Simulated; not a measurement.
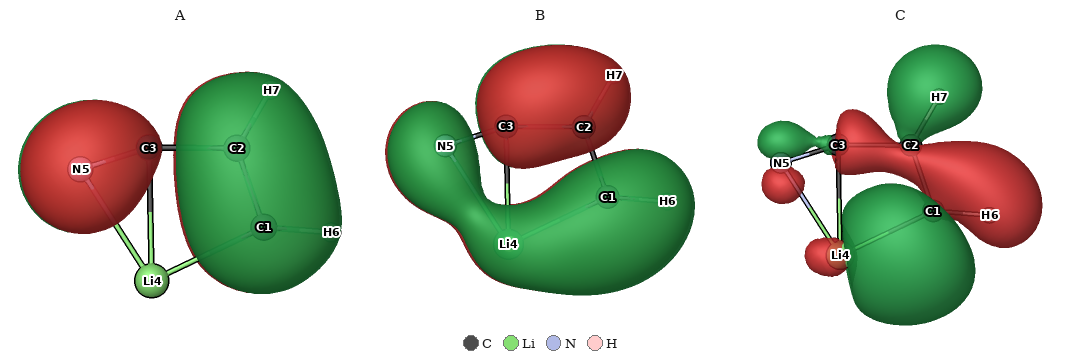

*C₃H₂LiN. Three frontier orbitals at ±0.06 Å⁻³ᐟ² (green and red are the two phases), in no order.*

Geometry: PBE-D3(BJ)/def2-SVP.

Level of theory: isolated molecule in a Gaussian basis; Kohn-Sham density functional theory, functional PBE0.

Input

```
crystal:
  periodic: [false, false, false]
  atoms:
    - {symbol: C, position_ang: [-1.254220, -2.357270, -2.168173]}
    - {symbol: C, position_ang: [-0.870578, -2.545004, -0.865547]}
    - {symbol: C, position_ang: [-2.027238, -2.436521, -0.010385]}
    - {symbol: Li, position_ang: [-3.237702, -2.066726, -1.793025]}
    - {symbol: "N", position_ang: [-3.140353, -2.289453, 0.367102]}
    - {symbol: H, position_ang: [-0.410101, -2.427376, -2.887508]}
    - {symbol: H, position_ang: [0.122014, -2.751110, -0.418241]}
basis:
  gaussian: {orbitals: def2-TZVPD}
hamiltonian: {xc: pbe0}
output: {forces: true, orbitals: {seedname: orbitals}}
```

Command:

```sh
dft run input.yaml --threads 1 --pin off --max-ram 2610MiB --events-out events.jsonl --progress --plain --runs-dir runs
```

Which picture is the HOMO−1, the HOMO and the LUMO?

A is the HOMO−1 (−7.28 eV). It lies mainly on C2 (about 35 %), C1 (about 30 %), N5 (about 20 %) and C3 (about 10 %); it changes sign across the molecular plane (π type); π-bonding across C1–C2 and C3–N5. C is the HOMO (−6.56 eV). Its weight (Hirshfeld) is mainly on C1 (about 65 %), C2 (about 10 %), Li4 (about 10 %) and H6 (about 5 %); it is symmetric in the molecular plane (an in-plane orbital: σ, lone-pair or in-plane π type). B is the LUMO (−0.93 eV). Its weight (Hirshfeld) is mainly on C1 (about 35 %), C2 (about 15 %), C3 (about 15 %), Li4 (about 15 %) and N5 (about 10 %); it changes sign across the molecular plane (π type); π-bonding across C1–Li4, C2–C3 and Li4–N5; π-antibonding (a node) across C1–C2, C3–Li4 and C3–N5.

What is the HOMO–LUMO gap?

5.63 eV between the orbital energies.

The run behind this (7 atoms in its input) took 11 s (wall time) on one thread of Arm Neoverse N1. The host was shared, and the program was a development build.
